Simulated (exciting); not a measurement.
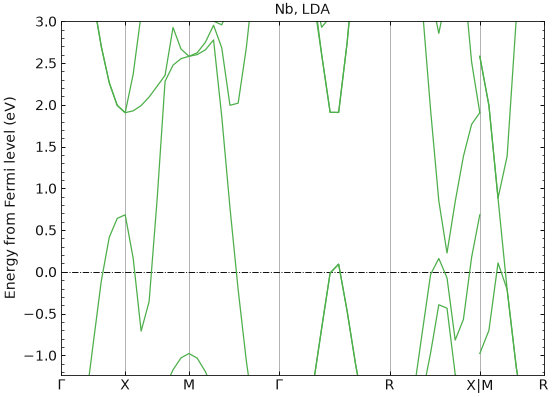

Band structure. Energies are counted from the Fermi level.

> Which Bravais lattice do the labels of the path belong to?

A simple cubic lattice: the path Γ–X–M–Γ–R–X|M–R runs through the special points of its Brillouin zone.

Calculation on simple cubic Nb, space group Pm-3m, 1 atom in the cell; cubic a = 2.720 Å.

Computed with exciting sodium: LDA with D2 dispersion, all-electron LAPW+lo, shipped species files, valence relativity iora*, no spin polarisation, no spin-orbit coupling, 10×10×10 k mesh, Fermi-Dirac smearing of 0.01 eV.

> Metal, semiconductor or insulator?

A metal: bands cross the Fermi level along this path.

With so many states at the Fermi level a magnetic or distorted state may lie lower. The cell was built by a generator and needn't be a form met in nature. Bands are joined in order of energy, so crossings between the computed points show as kinks or gaps.

Run time: the LDA-PZ+D2 band structure behind this took 17 s of wall time on one thread of Arm Neoverse V2. Launch command: `OMP_NUM_THREADS=1 exciting_smp`. The host was shared with other jobs, which can slow a run.
